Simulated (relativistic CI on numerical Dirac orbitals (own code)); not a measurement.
**Relativistic CI calculation, with input and output: At⁵⁺**

At⁵⁺. Computed at this level: Dirac-Coulomb-Breit CI, KLI orbitals optimised for each configuration, model QED (radiative potential, 1s self-energy scaled to tabulated hydrogen-like ionisation energies), valence Slater integrals scaled by 0.85, P86 correlation energy added to each configuration, no configuration mixing (relativistic CI on numerical Dirac orbitals, in-house).

### Input
```
atom At  Z=85  charge=5  electrons=80
nucleus A=210  rms_radius_fm=5.5391
hamiltonian dirac-coulomb  breit=on  qed=on  c_scale=1
orbitals kli  potential=per-configuration
slater_scale 0.85
correlation p86
mixing off
configurations
  [Xe] 4f14 5d10 6s2
  [Xe] 4f14 5d10 6s 6p
  [Xe] 4f14 5d10 6p2
  [Xe] 4f14 5d10 6s 6d
  [Xe] 4f14 5d10 6s 6f
  [Xe] 4f14 5d10 6d2
  [Xe] 4f14 5d10 5f2
  [Xe] 4f14 5d10 5f 6s
  [Xe] 4f14 5d10 6s 7s
  [Xe] 4f14 5d10 6p 6d
  [Xe] 4f14 5d9 5f 6s2
  [Xe] 4f14 5d10 5f 6p
  [Xe] 4f14 5d8 6s2 6p2
  [Xe] 4f14 5d10 6s 7p
  [Xe] 4f14 5d9 6s2 6p
  [Xe] 4f14 5d9 6s 6p2
end
```

The run was one of a batch that the task file lists, launched with:
```bash
python <driver script> task.json out
```

The program writes its results to a structured record and prints no log; tables and figures of this report are taken from that record.

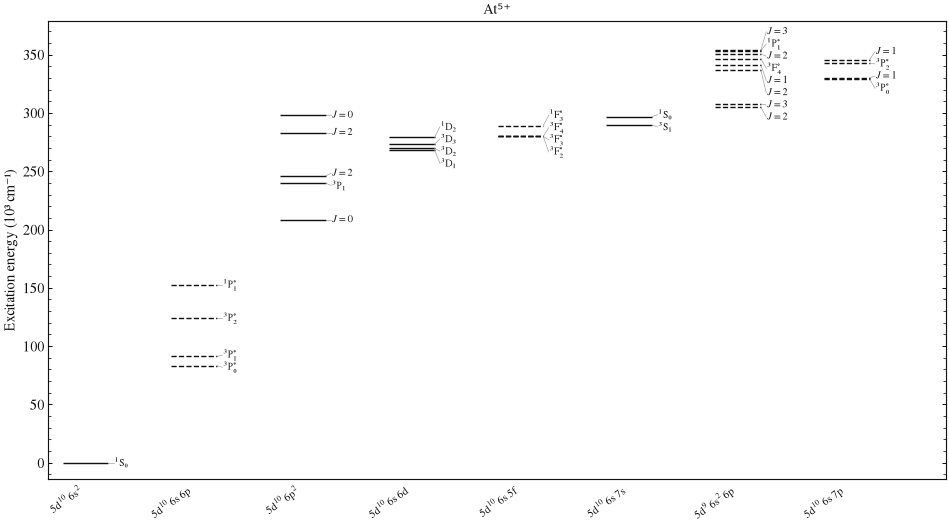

*Level diagram of At⁵⁺.*

The lowest level is 5d¹⁰ 6s² ¹S₀. The first excited level, 5d¹⁰ 6s 6p ³P°₀, lies at 83,100 cm⁻¹. It is also the lowest level of opposite parity. The levels are well described in LS and in jj coupling alike (mean leading weight 86 % in LS and 94 % in jj).

| Configuration | Level | E (cm⁻¹) | Lifetime (s; – stable or not computed) |
| --- | --- | --- | --- |
| 5d¹⁰ 6s² | ¹S₀ | 0 | – |
| 5d¹⁰ 6s 6p | ³P°₀ | 83,150 | – |
| 5d¹⁰ 6s 6p | ³P°₁ | 91,120 | 3.0×10⁻⁹ |
| 5d¹⁰ 6s 6p | ³P°₂ | 123,900 | 2.2×10⁻³ |
| 5d¹⁰ 6s 6p | ¹P°₁ | 152,400 | 6.8×10⁻¹¹ |
| 5d¹⁰ 6p² | [(6p₁/₂)²] J = 0 | 208,300 | 1.4×10⁻¹⁰ |
| 5d¹⁰ 6p² | ³P₁ | 239,800 | 8.2×10⁻¹¹ |
| 5d¹⁰ 6p² | [6p₁/₂ 6p₃/₂] J = 2 | 246,000 | 1.1×10⁻¹⁰ |
| 5d¹⁰ 6s 6d | ³D₁ | 268,100 | 5.7×10⁻¹¹ |
| 5d¹⁰ 6s 6d | ³D₂ | 269,500 | 6.2×10⁻¹¹ |
| 5d¹⁰ 6s 6d | ³D₃ | 273,100 | 7.9×10⁻¹¹ |
| 5d¹⁰ 6s 6d | ¹D₂ | 279,000 | 1.3×10⁻¹⁰ |
| 5d¹⁰ 6s 5f | ³F°₂ | 279,700 | 1.9×10⁻⁷ |
| 5d¹⁰ 6s 5f | ³F°₃ | 279,800 | 3.0×10⁻⁷ |
| 5d¹⁰ 6s 5f | ³F°₄ | 279,900 | 8.6×10⁻⁷ |
| 5d¹⁰ 6p² | [(6p₃/₂)²] J = 2 | 283,100 | 7.3×10⁻¹¹ |
| 5d¹⁰ 6s 5f | ¹F°₃ | 289,100 | 2.0×10⁻⁷ |
| 5d¹⁰ 6s 7s | ³S₁ | 289,500 | 6.7×10⁻¹¹ |

### Results in brief

```tsv
quantity	value
outcome	converged
lowest level	5d¹⁰ 6s² ¹S₀
first excited level	5d¹⁰ 6s 6p ³P°₀, 83,148 cm⁻¹
levels computed	273
SCF iterations	153
hardware	1 CPU thread, shared host
wall time	2 s
```

### Remarks

To bear in mind: configurations can be misplaced by up to about 7 % of their energy; low levels that differ in the count of f electrons can be misplaced by several ten thousand cm⁻¹; only a limited list of configurations is included, so lower levels can be missing.
